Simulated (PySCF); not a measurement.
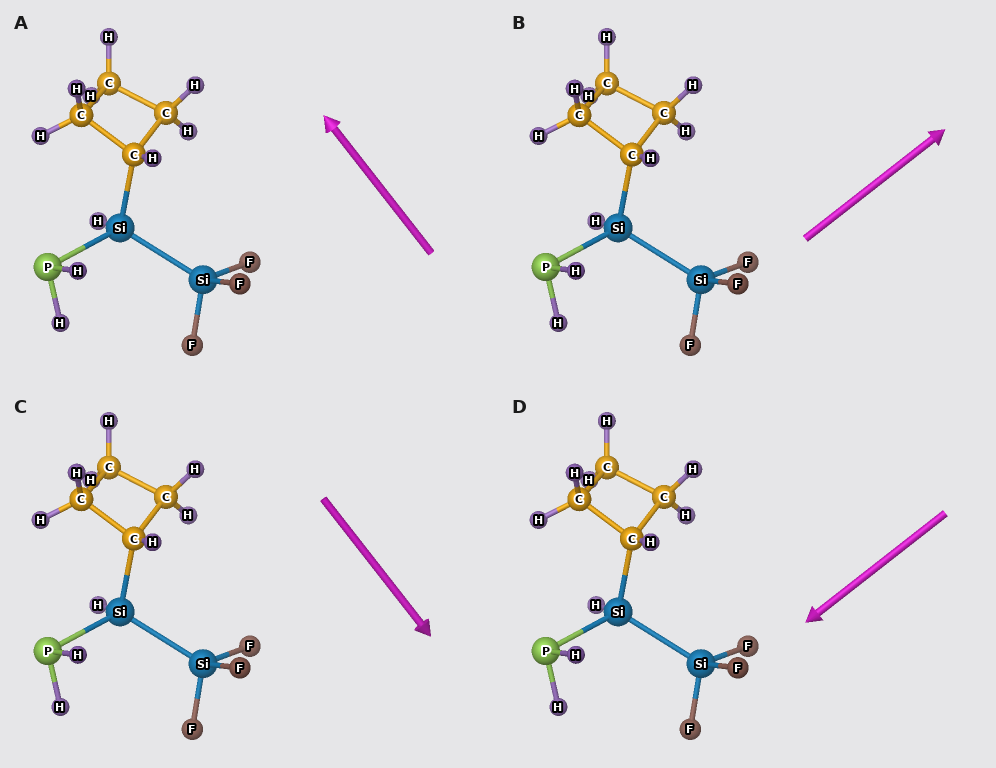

The same molecule four times, each with an arrow. The computed structure is the end point of a GFN2-xTB optimisation. No frequency run is at hand to confirm it as a minimum. Level of theory: PBE0/pcSseg-1, gas phase (PySCF 2.14.0).

Which arrow points along the dipole moment, from the negative to the positive end?

Answer. A. The dipole moment is 3.25 D.

The geometry is semi-empirical. Around P, Si such bond lengths and angles can be off by a tenth of an ångström or more and by several degrees, and values that hang on the shape move with them.

The PBE0/pcSseg-1 NMR shielding run behind this (20 atoms in its input) needed 1.7 min of wall time on one thread of Arm Neoverse N1, with a peak memory of 1.2 GiB. The host was shared, so the time is rough.
